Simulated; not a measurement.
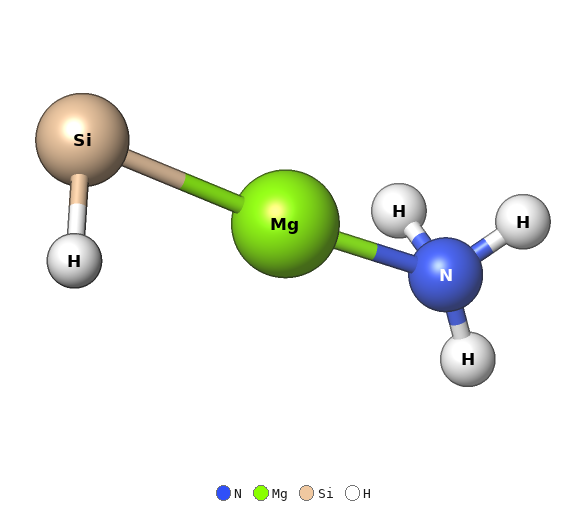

The structure as it stands in the input.

Input file:

```yaml
crystal:
  periodic: [false, false, false]
  atoms:
    - {symbol: N, position_ang: [-1.738333, 0.098865, -1.095428]}
    - {symbol: Mg, position_ang: [-0.156428, -0.174524, 0.017211]}
    - {symbol: Si, position_ang: [1.840154, -0.709143, 1.539464]}
    - {symbol: H, position_ang: [-2.530161, -0.526063, -1.188299]}
    - {symbol: H, position_ang: [-1.927462, 0.892432, -1.695619]}
    - {symbol: H, position_ang: [1.749351, 0.743124, 2.063148]}
    - {symbol: H, position_ang: [-1.129389, -0.663140, -1.393650]}
basis:
  gaussian: {orbitals: def2-SVPD}
total_charge: -1
hamiltonian: {xc: pbe, dispersion: d4}
relax: {f_tol: 0.03, max_steps: 250}
```

It was started with:

```sh
dft run in.yaml --threads 2 --pin off --events-out ev --progress --plain --max-ram 4352MiB
```

What the program printed (its end):

```
mean field -14861.43444744 eV, -546.1476425014 hartree, gradient 2.1e-5 eV, S^2 0.000000; 5 other end points of the search recorded, 0 dependent functions left out
the calculation of the forces begins
reference -14861.43449254 eV, -546.1476441587 hartree; 19, 19 occupied and 78, 78 virtual orbitals, 867 factors
Total energy: -14861.57808032 eV, -546.1529209124 hartree
Atom 0 at    -1.500010     0.076047    -0.882701 Å, force     0.001481     0.008442    -0.008223 eV/Å
Atom 1 at    -0.793987    -0.604933     1.196566 Å, force    -0.000607    -0.001363    -0.000164 eV/Å
Atom 2 at     1.681155    -0.795100     1.038222 Å, force    -0.002565     0.002648    -0.000465 eV/Å
Atom 3 at    -2.085897    -0.591874    -1.406885 Å, force     0.013340     0.008902     0.006965 eV/Å
Atom 4 at    -1.759904     1.034186    -1.174803 Å, force    -0.000302    -0.012819     0.003088 eV/Å
Atom 5 at     1.078378     0.647445     0.651119 Å, force     0.001502    -0.002022     0.000394 eV/Å
Atom 6 at    -0.512004    -0.104220    -1.174692 Å, force    -0.012848    -0.003788    -0.001595 eV/Å
Dipole moment:    -0.985939     0.465709    -1.000707 e Å
```

The calculation behind this (7 atoms in its input) took 45 s of wall time on 2 threads of Arm Neoverse V2. The host was shared, so the time is rough. The program was a development build.
